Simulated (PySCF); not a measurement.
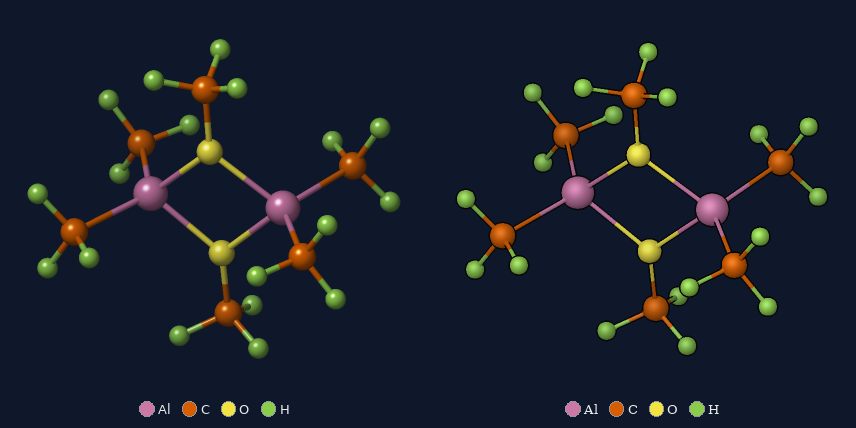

The same structure drawn twice, from different directions.

Computed geometry: PBE0-D3(BJ)/def2-SVP optimisation. No frequency run is at hand to confirm it as a minimum.

What does the picture show?

The molecule is C₆H₁₈Al₂O₂. Coordination, clear cases only: 6 C tetrahedral; 2 O trigonal planar.

Time and hardware: the PBE0-D3(BJ)/def2-SVP geometry optimisation behind this (28 atoms in its input) took 5.2 min on 2 threads of Intel Xeon 6975P-C, with a peak memory of 1.7 GiB. The host was shared with other jobs, which can slow a run.
